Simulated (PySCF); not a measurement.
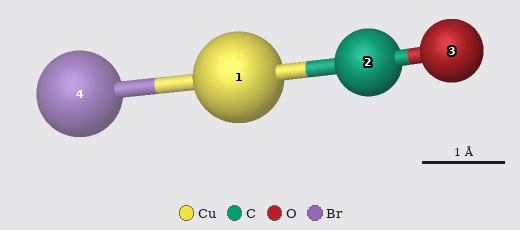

*The input geometry (ball-and-stick view, seen at a tilt; atoms are numbered from 1 in the order of the input). Sticks mark near contacts.*

Bond lengths as drawn: Br–Cu 2.17 Å, C–Cu 1.78 Å and C–O 1.14 Å.

Geometry relaxation of CBrCuO (part 1 of 2)

- system: CBrCuO (Cu(CO)Br)
- method: MP2/3-21G, RHF (PySCF 2.14.0)

The geometry comes from this level: GFN2-xTB. Figures and captions count atoms from 1; the log counts them from 0 in places.

Output:
```
converged SCF energy = -4302.93323825726
E(RMP2) = -4303.47065928979  E_corr = -0.5374210325376
E(SCS-RMP2) = -4303.43105796216  E_corr = -0.497819704902267

#|     Arguments passed to driver run_optimizer():      |#
convergence_set           GAU_TIGHT
customengine              <pyscf.geomopt.geometric_solver.PySCFEngine object>
maxiter                   60
----------------------------------------------------------
Custom engine selected.
Bonds will be generated from interatomic distances less than 1.20 times sum of covalent radii
12 internal coordinates being used (instead of 12 Cartesians)
Internal coordinate system (atoms numbered from 1):
Distance 1-2
Distance 1-4
Distance 2-3
LinearAngleX 2-1-4
LinearAngleY 2-1-4
LinearAngleX 1-2-3
LinearAngleY 1-2-3
Translation-X 1-4
Translation-Y 1-4
Translation-Z 1-4
Rotation-A 1-4
Rotation-B 1-4
Rotation-C 1-4
<class 'geometric.internal.Distance'> : 3
<class 'geometric.internal.LinearAngle'> : 4
<class 'geometric.internal.TranslationX'> : 1
<class 'geometric.internal.TranslationY'> : 1
<class 'geometric.internal.TranslationZ'> : 1
<class 'geometric.internal.RotationA'> : 1
<class 'geometric.internal.RotationB'> : 1
<class 'geometric.internal.RotationC'> : 1
> ===== Optimization Info: ====
> Job type: Energy minimization
> Maximum number of optimization cycles: 60
> Initial / maximum trust radius (Angstrom): 0.100 / 0.300
> Convergence Criteria:
> Will converge when all 5 criteria are reached:
>  |Delta-E| < 1.00e-06
>  RMS-Grad  < 1.00e-05
>  Max-Grad  < 1.50e-05
>  RMS-Disp  < 4.00e-05
>  Max-Disp  < 6.00e-05
> === End Optimization Info ===

Geometry optimization cycle 1
Cartesian coordinates (Angstrom)
 Atom        New coordinates             dX        dY        dZ
  Cu  -0.012870   0.009830  -0.629930    0.000000  0.000000  0.000000
   C  -0.002260   0.004700   1.146510    0.000000  0.000000  0.000000
   O   0.022150  -0.020080   2.282660    0.000000  0.000000  0.000000
  Br  -0.007020   0.005550  -2.799250    0.000000  0.000000  0.000000
converged SCF energy = -4302.93323825725
E(RMP2_Scanner) = -4303.47065932075  E_corr = -0.537421063507438
E(SCS-RMP2_Scanner) = -4303.43105799211  E_corr = -0.497819734866681
--------------- RMP2_Scanner gradients ---------------
         x                y                z
0 Cu     0.0006932084    -0.0008373732    -0.1305764368
1 C     0.0014278848    -0.0010222353     0.1827390756
2 O    -0.0016367745     0.0014971070    -0.0964636217
3 Br    -0.0004843187     0.0003625015     0.0443009828
----------------------------------------------
cycle 1: E = -4303.47065932  dE = -4303.47  norm(grad) = 0.248437
Step    0 : Gradient = 1.242e-01/1.827e-01 (rms/max) Energy = -4303.4706593208
Hessian Eigenvalues: 5.00000e-02 5.00000e-02 5.00000e-02 ... 2.50000e-01 2.80607e-01 1.44353e+00

Geometry optimization cycle 2
Cartesian coordinates (Angstrom)
 Atom        New coordinates             dX        dY        dZ
  Cu  -0.016744   0.012419  -0.529083   -0.003873  0.002589  0.100847
   C  -0.001686   0.003106   1.084607    0.000574 -0.001594 -0.061903
   O   0.023031  -0.019718   2.256177    0.000881  0.000362 -0.026483
  Br  -0.004602   0.004193  -2.811711    0.002418 -0.001357 -0.012461
converged SCF energy = -4302.93033472252
E(RMP2_Scanner) = -4303.49887669435  E_corr = -0.568541971834087
E(SCS-RMP2_Scanner) = -4303.45494708662  E_corr = -0.524612364102258
--------------- RMP2_Scanner gradients ---------------
         x                y                z
0 Cu     0.0007564513    -0.0007603382    -0.0297170412
1 C     0.0001691856     0.0001166535     0.0472052228
2 O    -0.0005521118     0.0003499001    -0.0329323258
3 Br    -0.0003735252     0.0002937845     0.0154441442
----------------------------------------------
cycle 2: E = -4303.49887669  dE = -0.0282174  norm(grad) = 0.0666059
Step    1 : Displace = 6.101e-02/1.010e-01 (rms/max) Trust = 1.000e-01 (=) Grad = 3.330e-02/4.721e-02 (rms/max) E (change) = -4303.4988766944 (-2.822e-02) Quality = 1.328
Hessian Eigenvalues: 5.00000e-02 5.00000e-02 5.00000e-02 ... 2.50003e-01 2.71468e-01 1.35282e+00

Geometry optimization cycle 3
Cartesian coordinates (Angstrom)
 Atom        New coordinates             dX        dY        dZ
  Cu  -0.021780   0.016138  -0.501219   -0.005036  0.003719  0.027864
   C  -0.001775   0.002156   1.075138   -0.000089 -0.000950 -0.009469
   O   0.025254  -0.020582   2.262882    0.002223 -0.000864  0.006705
  Br  -0.001700   0.002288  -2.836812    0.002902 -0.001905 -0.025100
converged SCF energy = -4302.92283934725
E(RMP2_Scanner) = -4303.50041051382  E_corr = -0.577571166563706
E(SCS-RMP2_Scanner) = -4303.45538775482  E_corr = -0.532548407566741
--------------- RMP2_Scanner gradients ---------------
         x                y                z
0 Cu     0.0008664772    -0.0007448144     0.0119300154
1 C    -0.0004101583     0.0004831759    -0.0093933055
2 O    -0.0001601724     0.0000294999    -0.0058882701
3 Br    -0.0002961465     0.0002321386     0.0033515602
----------------------------------------------
cycle 3: E = -4303.50041051  dE = -0.00153382  norm(grad) = 0.0166835
Step    2 : Displace = 1.999e-02/2.857e-02 (rms/max) Trust = 1.414e-01 (+) Grad = 8.342e-03/1.198e-02 (rms/max) E (change) = -4303.5004105138 (-1.534e-03) Quality = 0.857
Hessian Eigenvalues: 5.00000e-02 5.00000e-02 5.00000e-02 ... 2.50010e-01 4.19946e-01 1.23364e+00

Geometry optimization cycle 4
Cartesian coordinates (Angstrom)
 Atom        New coordinates             dX        dY        dZ
  Cu  -0.025891   0.019188  -0.508234   -0.004111  0.003050 -0.007015
   C  -0.002207   0.001986   1.087290   -0.000432 -0.000170  0.012152
   O   0.027457  -0.021840   2.278912    0.002203 -0.001258  0.016030
  Br   0.000640   0.000667  -2.857977    0.002340 -0.001622 -0.021166
converged SCF energy = -4302.92425789715
E(RMP2_Scanner) = -4303.50070698312  E_corr = -0.576449085975188
E(SCS-RMP2_Scanner) = -4303.45592654702  E_corr = -0.531668649868895
--------------- RMP2_Scanner gradients ---------------
         x                y                z
0 Cu     0.0006977645    -0.0005825247    -0.0020700105
1 C    -0.0003321509     0.0003715060     0.0010305152
2 O    -0.0000467165    -0.0000321474     0.0013856727
3 Br    -0.0003188971     0.0002431661    -0.0003461775
----------------------------------------------
cycle 4: E = -4303.50070698  dE = -0.000296469  norm(grad) = 0.00293691
Step    3 : Displace = 1.535e-02/2.134e-02 (rms/max) Trust = 2.000e-01 (+) Grad = 1.468e-03/2.261e-03 (rms/max) E (change) = -4303.5007069831 (-2.965e-04) Quality = 0.847
Hessian Eigenvalues: 5.00000e-02 5.00000e-02 5.00000e-02 ... 2.50000e-01 4.82623e-01 1.25087e+00

Geometry optimization cycle 5
Cartesian coordinates (Angstrom)
 Atom        New coordinates             dX        dY        dZ
  Cu  -0.030209   0.022372  -0.507108   -0.004318  0.003184  0.001126
   C  -0.003082   0.002384   1.085941   -0.000875  0.000399 -0.001349
   O   0.029966  -0.023497   2.276902    0.002509 -0.001657 -0.002009
  Br   0.003325  -0.001260  -2.855745    0.002685 -0.001926  0.002233
converged SCF energy = -4302.92413829631
E(RMP2_Scanner) = -4303.50072706798  E_corr = -0.576588771665276
E(SCS-RMP2_Scanner) = -4303.45591629531  E_corr = -0.531777998999868
--------------- RMP2_Scanner gradients ---------------
         x                y                z
0 Cu     0.0008107156    -0.0006456109    -0.0002099095
1 C    -0.0003113354     0.0003189741    -0.0001421874
2 O    -0.0001280016     0.0000474525     0.0004461155
3 Br    -0.0003713785     0.0002791843    -0.0000940186
----------------------------------------------
cycle 5: E = -4303.50072707  dE = -2.00849e-05  norm(grad) = 0.00133394
Step    4 : Displace = 3.927e-03/5.511e-03 (rms/max) Trust = 2.828e-01 (+) Grad = 6.670e-04/1.057e-03 (rms/max) E (change) = -4303.5007270680 (-2.008e-05) Quality = 1.626
Hessian Eigenvalues: 5.00000e-02 5.00000e-02 5.00000e-02 ... 2.50642e-01 7.72654e-01 1.30488e+00

Geometry optimization cycle 6
Cartesian coordinates (Angstrom)
 Atom        New coordinates             dX        dY        dZ
  Cu  -0.055986   0.041369  -0.504031   -0.025777  0.018996  0.003077
   C  -0.008762   0.005422   1.082450   -0.005680  0.003038 -0.003490
   O   0.045336  -0.033927   2.270852    0.015370 -0.010430 -0.006050
  Br   0.019411  -0.012864  -2.849281    0.016087 -0.011604  0.006463
converged SCF energy = -4302.92390177605
E(RMP2_Scanner) = -4303.50081181251  E_corr = -0.576910036468177
E(SCS-RMP2_Scanner) = -4303.45592753568  E_corr = -0.532025759630395
--------------- RMP2_Scanner gradients ---------------
         x                y                z
0 Cu     0.0014587723    -0.0010315970     0.0048602340
1 C    -0.0002422337     0.0001058804    -0.0031392558
2 O    -0.0005466353     0.0004397447    -0.0020072326
3 Br    -0.0006699032     0.0004859719     0.0002862544
----------------------------------------------
cycle 6: E = -4303.50081181  dE = -8.47445e-05  norm(grad) = 0.00648282
Step    5 : Displace = 2.181e-02/3.234e-02 (rms/max) Trust = 3.000e-01 (+) Grad = 3.241e-03/5.178e-03 (rms/max) E (change) = -4303.5008118125 (-8.474e-05) Quality = 1.976
Hessian Eigenvalues: 2.37445e-04 5.00000e-02 5.00000e-02 ... 2.54121e-01 1.09833e+00 1.00844e+01

Geometry optimization cycle 7
Cartesian coordinates (Angstrom)
 Atom        New coordinates             dX        dY        dZ
  Cu  -0.400814   0.296873  -0.458133   -0.344828  0.255504  0.045899
   C  -0.087197   0.049426   1.000859   -0.078435  0.044004 -0.081592
   O   0.252302  -0.176201   2.099333    0.206965 -0.142274 -0.171519
  Br   0.235709  -0.170097  -2.642069    0.216298 -0.157234  0.207212
converged SCF energy = -4302.91424855922
E(RMP2_Scanner) = -4303.49345949024  E_corr = -0.579210931023122
E(SCS-RMP2_Scanner) = -4303.44788724722  E_corr = -0.533638688002753
--------------- RMP2_Scanner gradients ---------------
         x                y                z
0 Cu     0.0122757739    -0.0087012743     0.0963103910
1 C    -0.0004610135    -0.0000140448    -0.0700135479
2 O    -0.0135685679     0.0103019546    -0.0305860859
3 Br     0.0017538075    -0.0015866356     0.0042892428
----------------------------------------------
cycle 7: E = -4303.49345949  dE = 0.00735232  norm(grad) = 0.125116
Step    6 : Displace = 3.192e-01/4.340e-01 (rms/max) Trust = 3.000e-01 (=) Grad = 6.256e-02/9.748e-02 (rms/max) E (change) = -4303.4934594902 (+7.352e-03) Quality = -6.478
Rejecting step - quality is lower than -1.0
Hessian Eigenvalues: 2.37445e-04 5.00000e-02 5.00000e-02 ... 2.54121e-01 1.09833e+00 1.00844e+01

Geometry optimization cycle 8
Cartesian coordinates (Angstrom)
 Atom        New coordinates             dX        dY        dZ
  Cu  -0.230796   0.170344  -0.482590    0.170018 -0.126529 -0.024457
   C  -0.048296   0.027227   1.050289    0.038901 -0.022199  0.049431
   O   0.150222  -0.105546   2.206817   -0.102080  0.070656  0.107483
  Br   0.128870  -0.092025  -2.774526   -0.106840  0.078073 -0.132457
converged SCF energy = -4302.9215675226
E(RMP2_Scanner) = -4303.50037600252  E_corr = -0.578808479929747
E(SCS-RMP2_Scanner) = -4303.45503617963  E_corr = -0.533468657034363
--------------- RMP2_Scanner gradients ---------------
         x                y                z
0 Cu     0.0057761336    -0.0037863113     0.0470850589
1 C     0.0006477047    -0.0011899397    -0.0311282287
2 O    -0.0055208980     0.0044370096    -0.0171459911
3 Br    -0.0009029404     0.0005392414     0.0011891609
----------------------------------------------
cycle 8: E = -4303.500376  dE = -0.00691651  norm(grad) = 0.0598513
Step    7 : Displace = 1.539e-01/2.195e-01 (rms/max) Trust = 1.500e-01 (x) Grad = 2.993e-02/4.759e-02 (rms/max) E (change) = -4303.5003760025 (+4.358e-04) Quality = -0.754
Hessian Eigenvalues: 3.72587e-02 5.00000e-02 5.00000e-02 ... 2.53927e-01 1.08639e+00 8.89373e+00

Geometry optimization cycle 9
Cartesian coordinates (Angstrom)
 Atom        New coordinates             dX        dY        dZ
  Cu  -0.147031   0.108465  -0.495274    0.083765 -0.061879 -0.012684
   C  -0.030291   0.017079   1.068547    0.018005 -0.010148  0.018257
   O   0.100716  -0.071495   2.242594   -0.049506  0.034051  0.035777
  Br   0.076606  -0.054049  -2.815877   -0.052264  0.037976 -0.041351
converged SCF energy = -4302.92361334714
E(RMP2_Scanner) = -4303.50108170697  E_corr = -0.577468359833533
E(SCS-RMP2_Scanner) = -4303.45601091431  E_corr = -0.532397567175316
--------------- RMP2_Scanner gradients ---------------
         x                y                z
0 Cu     0.0038834306    -0.0025188262     0.0218966998
1 C     0.0002849328    -0.0007549285    -0.0121952933
2 O    -0.0027644624     0.0023061310    -0.0113106275
3 Br    -0.0014039010     0.0009676237     0.0016092211
----------------------------------------------
cycle 9: E = -4303.50108171  dE = -0.000705704  norm(grad) = 0.0282251
Step    8 : Displace = 7.504e-02/1.055e-01 (rms/max) Trust = 7.500e-02 (-) Grad = 1.411e-02/2.238e-02 (rms/max) E (change) = -4303.5010817070 (-7.057e-04) Quality = 0.753
Hessian Eigenvalues: 5.00000e-02 5.00000e-02 5.00000e-02 ... 2.53425e-01 1.07435e+00 6.76564e+00

Geometry optimization cycle 10
Cartesian coordinates (Angstrom)
 Atom        New coordinates             dX        dY        dZ
  Cu  -0.148560   0.109531  -0.496183   -0.001529  0.001066 -0.000910
   C  -0.031620   0.018063   1.069435   -0.001329  0.000984  0.000888
   O   0.102356  -0.072753   2.243432    0.001640 -0.001258  0.000838
  Br   0.077824  -0.054841  -2.816693    0.001218 -0.000792 -0.000816
converged SCF energy = -4302.92380114914
E(RMP2_Scanner) = -4303.50119371068  E_corr = -0.577392561539057
E(SCS-RMP2_Scanner) = -4303.45614179878  E_corr = -0.532340649631787
--------------- RMP2_Scanner gradients ---------------
         x                y                z
0 Cu     0.0038749357    -0.0025115008     0.0203028684
1 C     0.0001720323    -0.0006747283    -0.0112830462
2 O    -0.0026240785     0.0022038747    -0.0104678282
3 Br    -0.0014228895     0.0009823543     0.0014480060
----------------------------------------------
cycle 10: E = -4303.50119371  dE = -0.000112004  norm(grad) = 0.0262245
Step    9 : Displace = 1.972e-03/2.295e-03 (rms/max) Trust = 1.061e-01 (+) Grad = 1.311e-02/2.082e-02 (rms/max) E (change) = -4303.5011937107 (-1.120e-04) Quality = 1.935
Hessian Eigenvalues: 4.52750e-02 5.00000e-02 5.00000e-02 ... 2.51174e-01 6.19641e-01 1.19424e+00

Geometry optimization cycle 11
Cartesian coordinates (Angstrom)
 Atom        New coordinates             dX        dY        dZ
  Cu  -0.296308   0.216546  -0.511707   -0.147748  0.107015 -0.015524
   C  -0.093157   0.060996   1.074502   -0.061538  0.042932  0.005067
   O   0.211754  -0.152738   2.205861    0.109398 -0.079985 -0.037571
  Br   0.177711  -0.124804  -2.768666    0.099887 -0.069962  0.048028
converged SCF energy = -4302.92838304099
E(RMP2_Scanner) = -4303.50363663911  E_corr = -0.575253598118825
E(SCS-RMP2_Scanner) = -4303.45901008473  E_corr = -0.530627043730115
--------------- RMP2_Scanner gradients ---------------
         x                y                z
0 Cu     0.0022808382    -0.0012161449    -0.0010773399
1 C    -0.0020129779     0.0006910155     0.0009718797
2 O     0.0005823356    -0.0000297636     0.0017880433
3 Br    -0.0008501959     0.0005548930    -0.0016825831
----------------------------------------------
cycle 11: E = -4303.50363664  dE = -0.00244293  norm(grad) = 0.00455137
Step   10 : Displace = 1.379e-01/1.842e-01 (rms/max) Trust = 1.500e-01 (+) Grad = 2.276e-03/2.800e-03 (rms/max) E (change) = -4303.5036366391 (-2.443e-03) Quality = 1.453
Hessian Eigenvalues: 2.31717e-02 5.00000e-02 5.00000e-02 ... 2.52382e-01 7.30207e-01 1.23691e+00

Geometry optimization cycle 12
Cartesian coordinates (Angstrom)
 Atom        New coordinates             dX        dY        dZ
  Cu  -0.449054   0.328154  -0.517274   -0.152746  0.111608 -0.005567
   C  -0.142120   0.095810   1.058497   -0.048963  0.034815 -0.016005
   O   0.313433  -0.227863   2.110088    0.101679 -0.075125 -0.095773
  Br   0.277740  -0.196102  -2.651321    0.100030 -0.071298  0.117344
converged SCF energy = -4302.93062736475
E(RMP2_Scanner) = -4303.50314653184  E_corr = -0.572519167082327
E(SCS-RMP2_Scanner) = -4303.45897728633  E_corr = -0.528349921580687
--------------- RMP2_Scanner gradients ---------------
         x                y                z
0 Cu    -0.0046780060     0.0038676447    -0.0062429789
1 C    -0.0001159618    -0.0006995355     0.0029736170
2 O     0.0028996713    -0.0017130257     0.0029382632
3 Br     0.0018942965    -0.0014550835     0.0003310986
----------------------------------------------
cycle 12: E = -4303.50314653  dE = 0.000490107  norm(grad) = 0.0105335
Step   11 : Displace = 1.530e-01/1.905e-01 (rms/max) Trust = 2.121e-01 (+) Grad = 5.267e-03/8.707e-03 (rms/max) E (change) = -4303.5031465318 (+4.901e-04) Quality = -0.723
Hessian Eigenvalues: 4.99922e-02 5.00000e-02 5.00000e-02 ... 2.50513e-01 7.25196e-01 1.23511e+00

Geometry optimization cycle 13
Cartesian coordinates (Angstrom)
 Atom        New coordinates             dX        dY        dZ
  Cu  -0.373511   0.272833  -0.514083    0.075543 -0.055321  0.003191
   C  -0.116600   0.078720   1.065245    0.025520 -0.017091  0.006748
   O   0.261936  -0.191030   2.160187   -0.051497  0.036833  0.050099
  Br   0.228174  -0.160523  -2.711360   -0.049566  0.035579 -0.060039
converged SCF energy = -4302.92993778321
E(RMP2_Scanner) = -4303.50394921064  E_corr = -0.574011427430623
E(SCS-RMP2_Scanner) = -4303.45950147271  E_corr = -0.529563689506412
--------------- RMP2_Scanner gradients ---------------
         x                y                z
0 Cu    -0.0003923388     0.0006313493    -0.0020934153
1 C    -0.0004780691    -0.0002365697     0.0019257864
2 O     0.0006721833    -0.0001950831     0.0003007806
3 Br     0.0001982246    -0.0001996965    -0.0001331518
```

Timing: the PySCF run behind this (4 atoms in its input) took 76 s of wall time on one thread of AMD EPYC 7B13 (Zen 3). The host was shared with other jobs, which can slow a run.
